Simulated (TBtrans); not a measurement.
# Transmission: alkanedithiol-2 between two Al chains

The transmission of alkanedithiol-2 between two Al chains, at zero bias (PBEsol in SIESTA and TBtrans, SZP basis). The grey steps count the channels that the perfect lead has open at each energy, the most that could pass. Both spins are treated alike.

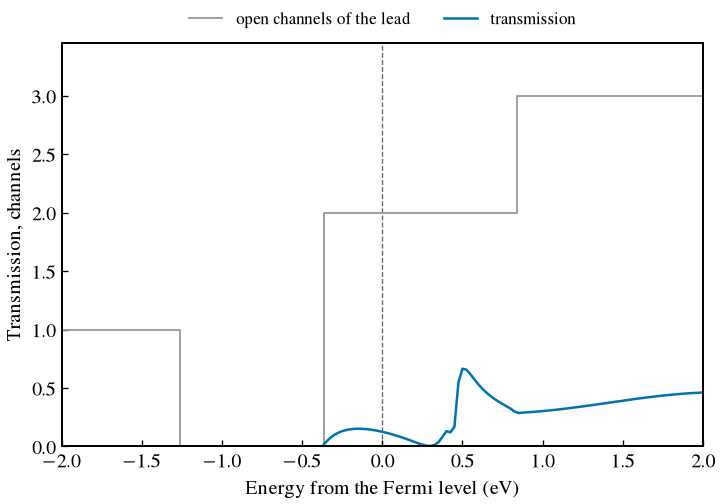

At the Fermi level the lead offers two channels for each spin, of which 0.126 gets through. That makes a conductance of 0.126 G₀ (G₀ = 2e²/h). Semilocal functionals put molecular levels too close to the Fermi level, which as a rule makes such conductances too large.

Values given without a source come from calculations.

Run time: 0.87 s on 4 MPI ranks of Arm Neoverse V2, shared host (TBtrans, transmission, PBEsol, Al6H2CS, 20 atoms, k-mesh 1×1×2, basis SZP, transverse mesh 1×1). The earlier runs whose files it reads are not counted.
